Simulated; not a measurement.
# Fe/AgBr/Fe: conductance against the thickness of the layer, part 5 of 9

Aim: the conductance of Fe/AgBr/Fe junctions as the barrier thickens. Both electrodes are Fe bcc(001) sqrt2 x sqrt2; the barrier is AgBr rock salt(001) (non-polar). In the first transport cell, after relaxation, the nearest pair of electrode and barrier is Fe–Br at 2.65 Å, along the normal, at the lower face and Fe–Br at 2.65 Å, along the normal, at the upper one. All share a net of side 4.13 Å, which strains the lower electrode by +3.2 % and the barrier by +0.0 %, against typed lattice constants near PBE's. The first steps treat the bulk electrodes alone.

PBE DFT, plane waves, PAW files (the session's first sound run).

So far, conductance of the junction (G₀): step 5 (conductance, atomic planes in the barrier 2, gap between …) 0.115.

## 6. Antiparallel alignment, atomic planes in the barrier 2, gap between the electrodes 8.32 Å

Level of this step: PBE DFT, plane waves, PAW files; ballistic transmission by layer matching between semi-infinite leads.

The upper electrode's moments are reversed. Majority states of one side then meet minority states of the other.

The input, input.yaml:

```yaml
crystal:
  lattice:
    - [4.13, 0.0, 0.0]
    - [0.0, 4.13, 0.0]
    - [0.0, 0.0, 55.1519168955]
  atoms:
    - { symbol: Fe, position: [0.0, 0.0, 0.1269221524], spin: 2.4 }
    - { symbol: Fe, position: [0.5, 0.5, 0.1269221524], spin: 2.4 }
    - { symbol: Fe, position: [0.5, 0.0, 0.15181723], spin: 2.4 }
    - { symbol: Fe, position: [0.0, 0.5, 0.15181723], spin: 2.4 }
    - { symbol: Fe, position: [0.0, 0.0, 0.1767123076], spin: 2.4 }
    - { symbol: Fe, position: [0.5, 0.5, 0.1767123076], spin: 2.4 }
    - { symbol: Fe, position: [0.5, 0.0, 0.2016073852], spin: 2.4 }
    - { symbol: Fe, position: [0.0, 0.5, 0.2016073852], spin: 2.4 }
    - { symbol: Fe, position: [0.0, 0.0, 0.2265024629], spin: 2.4 }
    - { symbol: Fe, position: [0.5, 0.5, 0.2265024629], spin: 2.4 }
    - { symbol: Fe, position: [0.5, 0.0, 0.2513975405], spin: 2.4 }
    - { symbol: Fe, position: [0.0, 0.5, 0.2513975405], spin: 2.4 }
    - { symbol: Fe, position: [0.0, 0.0, 0.2762926181], spin: 2.4 }
    - { symbol: Fe, position: [0.5, 0.5, 0.2762926181], spin: 2.4 }
    - { symbol: Fe, position: [0.5, 0.0, 0.3011876957], spin: 2.4 }
    - { symbol: Fe, position: [0.0, 0.5, 0.3011876957], spin: 2.4 }
    - { symbol: Fe, position: [0.0, 0.0, 0.3260827733], spin: 2.4 }
    - { symbol: Fe, position: [0.5, 0.5, 0.3260827733], spin: 2.4 }
    - { symbol: Fe, position: [0.5, 0.0, 0.350977851], spin: 2.4 }
    - { symbol: Fe, position: [0.0, 0.5, 0.350977851], spin: 2.4 }
    - { symbol: Fe, position: [0.0, 0.0, 0.3758729286], spin: 2.4 }
    - { symbol: Fe, position: [0.5, 0.5, 0.3758729286], spin: 2.4 }
    - { symbol: Fe, position: [0.5, 0.0, 0.4007680062], spin: 2.4 }
    - { symbol: Fe, position: [0.0, 0.5, 0.4007680062], spin: 2.4 }
    - { symbol: Fe, position: [0.0, 0.0, 0.4258032171], spin: 2.4 }
    - { symbol: Fe, position: [0.5, 0.5, 0.4233957441], spin: 2.4 }
    - { symbol: Br, position: [0.0, 0.0, 0.4738916099] }
    - { symbol: Ag, position: [0.5, 0.5, 0.4721514587] }
    - { symbol: Br, position: [0.5, 0.5, 0.526108485] }
    - { symbol: Ag, position: [0.0, 0.0, 0.5278486001] }
    - { symbol: Fe, position: [0.5, 0.5, 0.5741968002], spin: -2.4 }
    - { symbol: Fe, position: [0.0, 0.0, 0.5766042447], spin: -2.4 }
    - { symbol: Fe, position: [0.0, 0.5, 0.5992319938], spin: -2.4 }
    - { symbol: Fe, position: [0.5, 0.0, 0.5992319938], spin: -2.4 }
    - { symbol: Fe, position: [0.5, 0.5, 0.6241270714], spin: -2.4 }
    - { symbol: Fe, position: [0.0, 0.0, 0.6241270714], spin: -2.4 }
    - { symbol: Fe, position: [0.0, 0.5, 0.649022149], spin: -2.4 }
    - { symbol: Fe, position: [0.5, 0.0, 0.649022149], spin: -2.4 }
    - { symbol: Fe, position: [0.5, 0.5, 0.6739172267], spin: -2.4 }
    - { symbol: Fe, position: [0.0, 0.0, 0.6739172267], spin: -2.4 }
    - { symbol: Fe, position: [0.0, 0.5, 0.6988123043], spin: -2.4 }
    - { symbol: Fe, position: [0.5, 0.0, 0.6988123043], spin: -2.4 }
    - { symbol: Fe, position: [0.5, 0.5, 0.7237073819], spin: -2.4 }
    - { symbol: Fe, position: [0.0, 0.0, 0.7237073819], spin: -2.4 }
    - { symbol: Fe, position: [0.0, 0.5, 0.7486024595], spin: -2.4 }
    - { symbol: Fe, position: [0.5, 0.0, 0.7486024595], spin: -2.4 }
    - { symbol: Fe, position: [0.5, 0.5, 0.7734975371], spin: -2.4 }
    - { symbol: Fe, position: [0.0, 0.0, 0.7734975371], spin: -2.4 }
    - { symbol: Fe, position: [0.0, 0.5, 0.7983926148], spin: -2.4 }
    - { symbol: Fe, position: [0.5, 0.0, 0.7983926148], spin: -2.4 }
    - { symbol: Fe, position: [0.5, 0.5, 0.8232876924], spin: -2.4 }
    - { symbol: Fe, position: [0.0, 0.0, 0.8232876924], spin: -2.4 }
    - { symbol: Fe, position: [0.0, 0.5, 0.84818277], spin: -2.4 }
    - { symbol: Fe, position: [0.5, 0.0, 0.84818277], spin: -2.4 }
    - { symbol: Fe, position: [0.5, 0.5, 0.8730778476], spin: -2.4 }
    - { symbol: Fe, position: [0.0, 0.0, 0.8730778476], spin: -2.4 }
magnetization:
  spin_polarized: true
kpoints:
  mp_grid: { grid: [8, 8, 1] }
scf:
  occupations: { method: fermi_dirac, width: 0.1 }
  max_iter: 150
hamiltonian:
  xc: pbe
output:
  transmission:
    kmesh: [18, 18]
    e_range: [-0.26, 0.27]
    de: 0.0375
    leads: [[10, 12], [42, 44]]
```

The run is started by

```
dft run input.yaml --threads 8 --pin off --max-ram 40960MiB --backend cuda --events-out ev --progress --plain --runs-dir out
```

Numbers of over 12 decimals in the logs are rounded to 6 here.

Output:

```text
[...]
Crystal: 56 atoms, lattice volume = 940.721 Å³
Basis set: ecut = 420 eV, 18329 PW (Γ)
Bands: 606, of which v1, the nominal top of the filled ones, is band 442 counted from 1 (441 counted from 0)
Symmetry: 8 space group operations
[...]
k-points: 15 of 64
[...]
Starting moments: Σ|m| = 124.8 μB on 52 of 56 sites
Starting magnetic order: antiferromagnet; an inversion exchanges its spin sublattices: spin-degenerate at every k-point
[...]
SCF iter   1: F=—  HF=-253722.414142 eV  |F-HF|=—  |Δ(HF+E_count)|=         —  Δρ=6.51e-2 (↑6.51e-2 ↓6.51e-2)  dr2=1.28e3  dr2_m=1.52e1  M=0.001 μB ∫|m|=125.079 μB  β_m=0.30  ethr=3.10e-3  ⟨swp⟩=6.6  Hψ=75802  notcnv=0  defer=1332
[...]
SCF iter   6: F=—  HF=-253724.301375 eV  |F-HF|=—  |Δ(HF+E_count)|=   6.00e-2  Δρ=3.83e-3 (↑3.83e-3 ↓3.80e-3)  dr2=4.19e0  dr2_m=2.40e-2  M=0.007 μB ∫|m|=130.668 μB  β_m=0.57  ethr=9.35e-4  ⟨swp⟩=2.0  Hψ=24064  notcnv=0  defer=2190
[...]
SCF iter  16: F=—  HF=-253724.120223 eV  |F-HF|=—  |Δ(HF+E_count)|=   4.55e-8  Δρ=2.81e-6 (↑2.38e-6 ↓2.81e-6)  dr2=1.42e-7  dr2_m=3.58e-8  M=0.000 μB ∫|m|=130.750 μB  β_m=0.50  ethr=1.38e-10  ⟨swp⟩=2.2  Hψ=24236  notcnv=0  defer=2188
SCF iter  17: F=—  HF=-253724.120223 eV  |F-HF|=—  |Δ(HF+E_count)|=   3.58e-8  Δρ=8.74e-7 (↑8.74e-7 ↓7.90e-7)  dr2=1.90e-8  dr2_m=3.38e-9  M=-0.000 μB ∫|m|=130.750 μB  β_m=0.54  ethr=1.60e-11  ⟨swp⟩=2.6  Hψ=32981  notcnv=0  defer=2188
[...]
SCF 1 converged in 18 iterations: F = -253724.120223 eV  dr2 = 4.89e-8
[...]
SCF converged after 18 iterations
[...]
--- Transmission ---
  basis      : 145 plane waves across, 41 finite elements along
  points     : 55, standing for a mesh of 18 x 18
  on the GPU : 55 up, 55 down of these points
[...]
filled         : 18.5 meV over the level at which it is neutral
    channels       : 4.203704e0 up, 1.956790e0 down
[...]
filled         : 15.9 meV over the level at which it is neutral
    channels       : 1.932099e0 up, 4.253086e0 down
[...]
junction   : crystal 0 to crystal 1, 14.55 to 39.23 Å
    transmission   : 7.684626e-2 up, 7.701344e-2 down
[...]
resistance     : 2.9790e-2 Ω µm² beyond half of each lead's own
```

The job ended after 3 min (1 × NVIDIA GB200 with 8 threads of Arm Neoverse V2, shared host; peak memory 2.8 GiB; 20 min of CPU time).

Reading the cycles: dr2 is the Hartree energy of the density residual (eV), the measure of convergence; HF is the Harris–Foulkes estimate of the energy, which meets the free energy F at convergence.

This step gave:

```
free energy                                   : -253724.1202 eV
transmission at the Fermi level, spin up      : 0.07685
transmission at the Fermi level, spin down    : 0.07701
potential step in the lower lead              : 72.8 meV
potential step in the upper lead              : 9.7 meV
junction conductance                          : 3.27e13 S/m²
error estimates by source, in the log's order : 0.1, 9.1, 16.8, 67.9, 9 %
resistance-area product beyond the leads      : 0.02979 Ω um²
```

Each spin. Table of transmission, zone mean by energy, zero at the Fermi level:

| energy (eV) | transmission, up | transmission, down |
| --- | --- | --- |
| -0.260 | 0.0837 | 0.0838 |
| -0.223 | 0.0824 | 0.0818 |
| -0.185 | 0.0741 | 0.0771 |
| -0.147 | 0.0724 | 0.0738 |
| -0.110 | 0.0500 | 0.0501 |
| -0.072 | 0.0359 | 0.0347 |
| -0.035 | 0.0595 | 0.0592 |
| 0.003 | 0.0769 | 0.0770 |
| 0.040 | 0.0822 | 0.0816 |
| 0.077 | 0.113 | 0.117 |
| 0.115 | 0.131 | 0.131 |
| 0.152 | 0.128 | 0.138 |
| 0.190 | 0.142 | 0.145 |
| 0.228 | 0.164 | 0.154 |
| 0.265 | 0.157 | 0.155 |

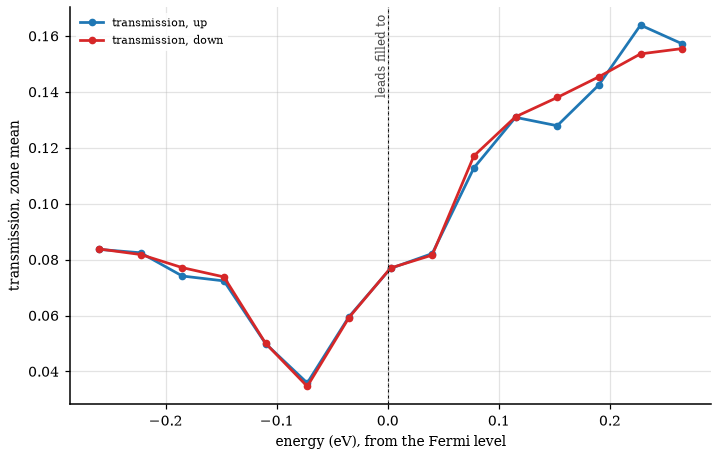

Transmission, zone mean against energy.

Each spin. The open channels, zone mean by energy, zero at the Fermi level:

| energy (eV) | lower lead, up | upper lead, up | lower lead, down | upper lead, down |
| --- | --- | --- | --- | --- |
| -0.260 | 4.62 | 2.99 | 3.05 | 4.62 |
| -0.223 | 4.67 | 2.86 | 2.86 | 4.65 |
| -0.185 | 4.54 | 2.60 | 2.65 | 4.68 |
| -0.147 | 4.64 | 2.46 | 2.49 | 4.51 |
| -0.110 | 4.44 | 2.23 | 2.20 | 4.46 |
| -0.072 | 4.32 | 2.07 | 2.09 | 4.33 |
| -0.035 | 4.29 | 2.06 | 2.08 | 4.34 |
| 0.003 | 4.20 | 1.93 | 1.96 | 4.25 |
| 0.040 | 3.84 | 1.82 | 1.85 | 3.89 |
| 0.077 | 3.59 | 1.81 | 1.83 | 3.64 |
| 0.115 | 3.27 | 1.71 | 1.71 | 3.36 |
| 0.152 | 2.88 | 1.82 | 1.75 | 2.94 |
| 0.190 | 2.68 | 1.83 | 1.85 | 2.69 |
| 0.228 | 2.37 | 1.94 | 1.90 | 2.39 |
| 0.265 | 2.34 | 2.02 | 1.98 | 2.34 |

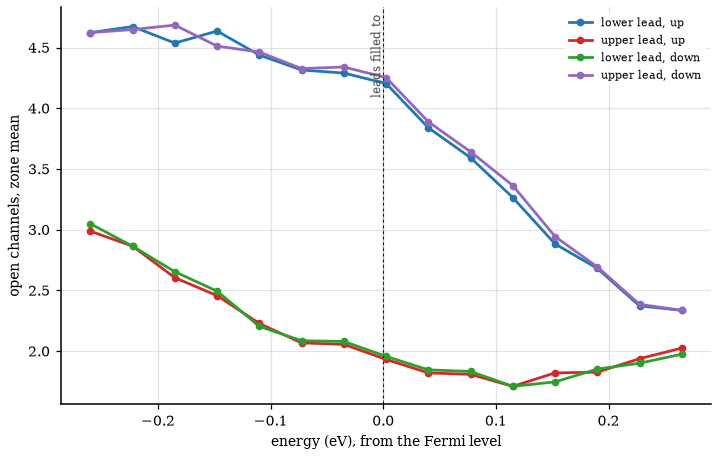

Open channels, zone mean against energy.

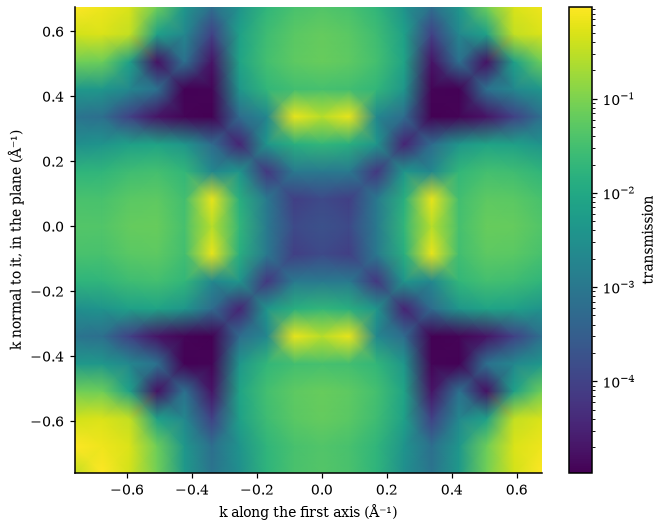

Transmission over k1 and k2. At 0.0025 eV from the Fermi level, spin up.

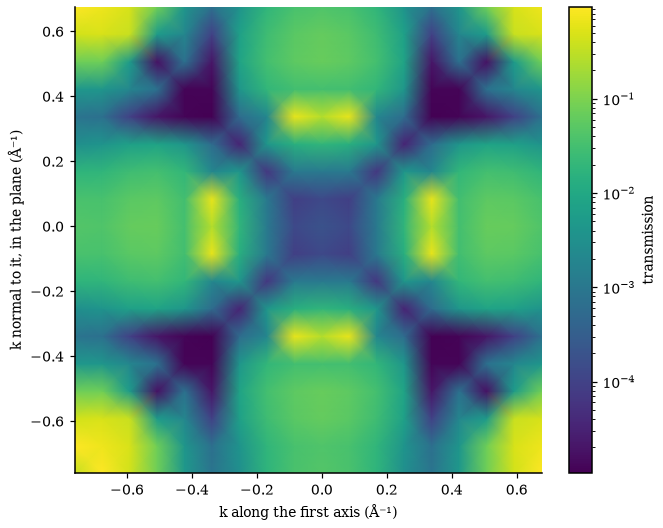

Transmission over k1 and k2. At 0.0025 eV from the Fermi level, spin dn.

G = 3.3e13 S/m² (1/G = 0.0306 Ω µm²), 0.63 times the parallel value, a change inside the error estimates. The largest error estimate is 68 %, from the leads' potential steps. In the worse lead the potential repeats within 73 meV, which the program flags as too much for a lead, so G carries that doubt. The magnetoresistance is (5.2e13 − 3.3e13) / 3.3e13 = 60 %, on conductances with error estimates of 236 and 68 %. Julliere's model, TMR = 2P² / (1 − P²) for like electrodes, would need P = √(TMR / (2 + TMR)) = 0.48.

[end of part 5 of 9]

[Logs are printed without paths, hosts, clocks, repeated set-up lines and the standing remarks that a program may print on its own settings, such as how far it seeks lower states.]

[Hosts, paths, dates, database ids (printed as entryN), source tags and the programs' standing remarks are cut or masked in the printed files.]
